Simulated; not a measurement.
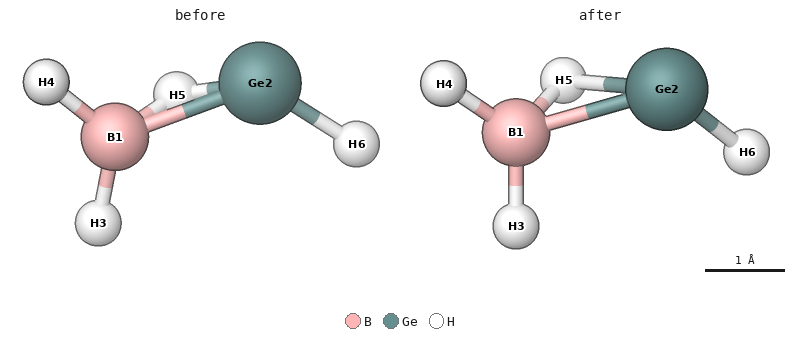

The structure of BGeH4 (multiplicity 2) before (left) and after (right) a relaxation, at one scale.

The picture is a ball-and-stick view, seen at a tilt.

Level of theory: UKS PBE-D4/def2-SVP. (force threshold 0.03 eV/Å; at most 250 steps)

### Summarise the run.

Over 6 geometry steps the energy falls by 287.6 kJ/mol. The largest force component goes from 8.2 to 0.023 eV/Å. The largest move after the best rigid fit is that of H5, 0.44 Å. Largest moves by element: H 0.44 Å, Ge 0.37 Å, B 0.07 Å. Some distances before and after: Ge2–H5 1.250 → 1.895 Å, B1–H5 1.150 → 1.321 Å, B1–Ge2 1.973 → 2.036 Å, Ge2–H6 1.536 → 1.597 Å. Among the angles between lasting bonds that change: B1–H5–Ge2 110.5° → 76.2°, Ge2–B1–H5 36.4° → 64.7°, H5–Ge2–H6 117.2° → 93.1°. Cost: 16 s on 2 threads of Intel Xeon @ 2.50GHz, on a shared host.
